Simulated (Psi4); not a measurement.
**NaF: energy and gradient calculation**

NaF, SMILES [F][Na], computed with r2SCAN/cc-pVDZ, RKS (Psi4 1.11).

The geometry comes from this level: PBE0-D4/def2-TZVP.

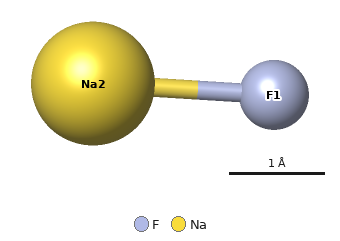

Figure 1. The structure as given in the input (ball-and-stick view, seen at a tilt; atoms are numbered from 1 in the order of the input). Sticks mark near contacts. Bond lengths as drawn: F–Na 1.92 Å.

**Input (calc.in)**
```
memory 1600 MB

molecule geom {
  0 1
  F     -0.804100     0.240100    -0.422400
  Na     0.833600    -0.300300     0.426500
  symmetry c1
}

set {
  basis cc-pVDZ
  scf_type df
  scf_initial_accelerator ediis
}

gradient("r2scan")
```

Machine: 1 thread of INTEL XEON PLATINUM @ 2.10GHz (Emerald Rapids), 24 GiB of memory available, shared host.

Launched with:
```bash
psi4 -n 1 calc.in calc.out
```

**What the program printed**
```
Psi4 1.11 release

gradient() will perform analytic gradient computation.

   => Loading Basis Set <=

    Name: CC-PVDZ
    Role: ORBITAL
    Keyword: BASIS

         ---------------------------------------------------------
                                   SCF
                              RKS Reference
                        1 Threads,   1525 MiB Core
         ---------------------------------------------------------

  ==> Geometry <==

    Molecular point group: c1
    Full point group: C_inf_v

    Geometry (in Angstrom), charge = 0, multiplicity = 1:

       Center              X                  Y                   Z               Mass
    ------------   -----------------  -----------------  -----------------  -----------------
         F            0.000000000000    -0.000000000000    -1.052443233637    18.998403162730
         NA          -0.000000000000     0.000000000000     0.869723424070    22.989769282000

  Running in c1 symmetry.

  Rotational constants: A = ************  B =      0.43862  C =      0.43862 [cm^-1]
  Rotational constants: A = ************  B =  13149.53453  C =  13149.53453 [MHz]
  Nuclear repulsion =   27.254943605581587

  Charge       = 0
  Multiplicity = 1
  Electrons    = 20
  Nalpha       = 10
  Nbeta        = 10

  ==> Algorithm <==

  SCF Algorithm Type is DF.
  DIIS enabled.
  MOM disabled.
  Fractional occupation disabled.
  Guess Type is SAD.
  Energy threshold   = 1.00e-08
  Density threshold  = 1.00e-08
  Integral threshold = 1.00e-12

  ==> Primary Basis <==

  Basis Set: CC-PVDZ
    Blend: CC-PVDZ
    Number of shells: 14
    Number of basis functions: 32
    Number of Cartesian functions: 34
    Spherical Harmonics?: true
    Max angular momentum: 2

  ==> DFT Potential <==

   => LibXC <=

    Version 7.1.2

   => Composite Functional: R2SCAN <=

    r2SCAN Meta-GGA XC Functional  (0.1021/acs.jpclett.0c02405)

    Deriv               =              1
    GGA                 =           TRUE
    Meta                =           TRUE

    Exchange Hybrid     =          FALSE
    MP2 Hybrid          =          FALSE

   => Exchange Functionals <=

    1.0000   XC_MGGA_X_R2SCAN

   => Correlation Functionals <=

    1.0000   XC_MGGA_C_R2SCAN

   => LibXC Density Thresholds  <==

    XC_MGGA_C_R2SCAN:  1.00E-15
    XC_MGGA_X_R2SCAN:  1.00E-11

   => Molecular Quadrature <=

    Radial Scheme          =       TREUTLER
    Pruning Scheme         =           NONE
    Nuclear Scheme         =       TREUTLER

    Blocking Scheme        =         OCTREE
    BS radius alpha        =              1
    Pruning alpha          =              1
    Radial Points          =             75
    Spherical Points       =            302
    Total Points           =          43776
    Total Blocks           =            422
    Max Points             =            256
    Max Functions          =             32
    Weights Tolerance      =       1.00E-15

   => Loading Basis Set <=

    Name: (CC-PVDZ AUX)
    Role: JKFIT
    Keyword: DF_BASIS_SCF

  ==> Integral Setup <==

  DFHelper Memory: AOs need 0.002 GiB; user supplied 1.023 GiB.
  SCF_SUBTYPE=INCORE selected. In-core MEM_DF algorithm will be used.
  Using in-core AOs.

  ==> MemDFJK: Density-Fitted J/K Matrices <==

    J tasked:                   Yes
    K tasked:                    No
    wK tasked:                   No
    Memory [MiB]:              1047
    Algorithm:                 Core
    Schwarz Cutoff:           1E-12
    Mask sparsity (%):       0.0000
    Fitting Condition:        1E-10

   => Auxiliary Basis Set <=

  Basis Set: (CC-PVDZ AUX)
    Blend: CC-PVDZ-JKFIT + DEF2-UNIVERSAL-JKFIT
    Number of shells: 58
    Number of basis functions: 182
    Number of Cartesian functions: 218
    Spherical Harmonics?: true
    Max angular momentum: 4

  Cached 100.0% of DFT collocation blocks in 0.095 [GiB].

  Minimum eigenvalue in the overlap matrix is 2.7052797334E-02.
  Reciprocal condition number of the overlap matrix is 1.0881609988E-02.
    Using symmetric orthogonalization.

  ==> Pre-Iterations <==

  SCF Guess: Superposition of Atomic Densities via on-the-fly atomic UHF (no occupation information).

   -------------------------
    Irrep   Nso     Nmo
   -------------------------
     A         32      32
   -------------------------
    Total      32      32
   -------------------------

  ==> Iterations <==

                           Total Energy        Delta E     RMS |[F,P]|

   @DF-RKS iter SAD:  -261.66461789846653   -2.61665e+02   0.00000e+00
   @DF-RKS iter   1:  -261.94802372900614   -2.83406e-01   1.99489e-02 DIIS/EDIIS
   @DF-RKS iter   2:  -251.98528582715491    9.96274e+00   7.93023e-02 DIIS/EDIIS
   @DF-RKS iter   3:  -261.98011582113782   -9.99483e+00   1.92410e-02 DIIS/EDIIS
   @DF-RKS iter   4:  -262.09536747213133   -1.15252e-01   3.86297e-03 DIIS/EDIIS
   @DF-RKS iter   5:  -262.10078659790508   -5.41913e-03   8.52829e-04 DIIS/EDIIS
   @DF-RKS iter   6:  -262.10107095750169   -2.84360e-04   3.50375e-05 DIIS
   @DF-RKS iter   7:  -262.10107141446917   -4.56967e-07   1.12003e-06 DIIS
   @DF-RKS iter   8:  -262.10107141488766   -4.18481e-10   1.33376e-07 DIIS
   @DF-RKS iter   9:  -262.10107141489743   -9.77707e-12   1.20710e-08 DIIS
   @DF-RKS iter  10:  -262.10107141489755   -1.13687e-13   8.84715e-10 DIIS
  Energy and wave function converged.

  ==> Post-Iterations <==

   Electrons on quadrature grid:
      Ntotal   =   19.9999571437 ; deviation = -4.286e-05

    Orbital Energies [Eh]
    ---------------------

    Doubly Occupied:

       1A    -38.228463     2A    -24.291796     3A     -2.166252
       4A     -1.087473     5A     -1.087473     6A     -1.085160
       7A     -0.895629     8A     -0.181466     9A     -0.176696
      10A     -0.176696

    Virtual:

      11A     -0.052101    12A      0.011027    13A      0.011027
      14A      0.036511    15A      0.080208    16A      0.106309
      17A      0.106309    18A      0.148406    19A      0.194210
      20A      0.194210    21A      0.243404    22A      0.243404
      23A      0.318159    24A      1.333035    25A      1.407262
      26A      1.407262    27A      2.107932    28A      3.746867
      29A      3.755823    30A      3.755823    31A      3.760379
      32A      3.760599

    Final Occupation by Irrep:
              A
    DOCC [    10 ]
    NA   [    10 ]
    NB   [    10 ]

  @DF-RKS Final Energy:  -262.10107141489755

   => Energetics <=

    Nuclear Repulsion Energy =             27.2549436055815875
    One-Electron Energy =                -423.9278798118265854
    Two-Electron Energy =                 159.5324497124079812
    DFT Exchange-Correlation Energy =     -24.9605849210604873
    Empirical Dispersion Energy =           0.0000000000000000
    VV10 Nonlocal Energy =                  0.0000000000000000
    Total Energy =                       -262.1010714148975467

Computation Completed

Properties will be evaluated at   0.000000,   0.000000,   0.000000 [a0]

Properties computed using the SCF density matrix

 Multipole Moments:

 ------------------------------------------------------------------------------------
     Multipole            Electronic (a.u.)      Nuclear  (a.u.)        Total (a.u.)
 ------------------------------------------------------------------------------------

 L = 1.  Multiply by 2.5417464519 to convert [e a0] to [Debye]
 Dipole X            :          0.0000000           -0.0000000            0.0000000
 Dipole Y            :          0.0000000            0.0000000            0.0000000
 Dipole Z            :          2.8240725            0.1794646            3.0035371
 Magnitude           :                                                    3.0035371

 ------------------------------------------------------------------------------------

	total time  =          2 seconds =       0.03 minutes

         ------------------------------------------------------------
                                   SCF GRAD
         ------------------------------------------------------------

  ==> Geometry <==

    Molecular point group: c1
    Full point group: C_inf_v

    Geometry (in Angstrom), charge = 0, multiplicity = 1:

       Center              X                  Y                   Z               Mass
    ------------   -----------------  -----------------  -----------------  -----------------
         F            0.000000000000    -0.000000000000    -1.052443233637    18.998403162730
         NA          -0.000000000000     0.000000000000     0.869723424070    22.989769282000

  Nuclear repulsion =   27.254943605581587

  ==> Basis Set <==

  Basis Set: CC-PVDZ
    Blend: CC-PVDZ
    Number of shells: 14
    Number of basis functions: 32
    Number of Cartesian functions: 34
    Spherical Harmonics?: true
    Max angular momentum: 2

  ==> DFJKGrad: Density-Fitted SCF Gradients <==

    Gradient:                    1
    J tasked:                  Yes
    K tasked:                   No
    wK tasked:                  No
    Integrals threads:           1
    Memory [MiB]:             1144
    Schwarz Cutoff:          1E-12
    Fitting Condition:       1E-10

   => Auxiliary Basis Set <=

  Basis Set: (CC-PVDZ AUX)
    Blend: CC-PVDZ-JKFIT + DEF2-UNIVERSAL-JKFIT
    Number of shells: 58
    Number of basis functions: 182
    Number of Cartesian functions: 218
    Spherical Harmonics?: true
    Max angular momentum: 4

  ==> DFT Potential <==

   => LibXC <=

    Version 7.1.2

   => Composite Functional: R2SCAN <=

    r2SCAN Meta-GGA XC Functional  (0.1021/acs.jpclett.0c02405)

    Deriv               =              1
    GGA                 =           TRUE
    Meta                =           TRUE

    Exchange Hybrid     =          FALSE
    MP2 Hybrid          =          FALSE

   => Exchange Functionals <=

    1.0000   XC_MGGA_X_R2SCAN

   => Correlation Functionals <=

    1.0000   XC_MGGA_C_R2SCAN

   => LibXC Density Thresholds  <==

    XC_MGGA_C_R2SCAN:  1.00E-15
    XC_MGGA_X_R2SCAN:  1.00E-11

   => Molecular Quadrature <=

    Radial Scheme          =       TREUTLER
    Pruning Scheme         =           NONE
    Nuclear Scheme         =       TREUTLER

    Blocking Scheme        =         OCTREE
    BS radius alpha        =              1
    Pruning alpha          =              1
    Radial Points          =             75
    Spherical Points       =            302
    Total Points           =          43776
    Total Blocks           =            422
    Max Points             =            256
    Max Functions          =             32
    Weights Tolerance      =       1.00E-15

  -Total Gradient:
     Atom            X                  Y                   Z
    ------   -----------------  -----------------  -----------------
       1        0.000000000000     0.000000000000    -0.003426151870
       2        0.000000000000    -0.000000000000     0.004059553012

	total time  =          1 seconds =       0.02 minutes

    Psi4 run time: 0:00:02.74
```

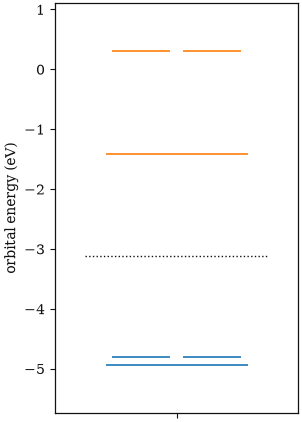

Figure 2. Orbital energies near the frontier; the dotted line parts filled from empty levels, and levels within 0.02 eV of each other stand side by side. Highest filled −4.81 eV, lowest empty −1.42 eV, 3.39 eV apart.

**Summary**

```tsv
quantity	value
outcome	converged
total energy	−262.101071 hartree
basis functions	32
largest force	0.209 eV/Å
HOMO	−4.81 eV
LUMO	−1.42 eV
dipole moment	7.63 D
wall time	3.9 s
peak memory	0.35 GiB
```
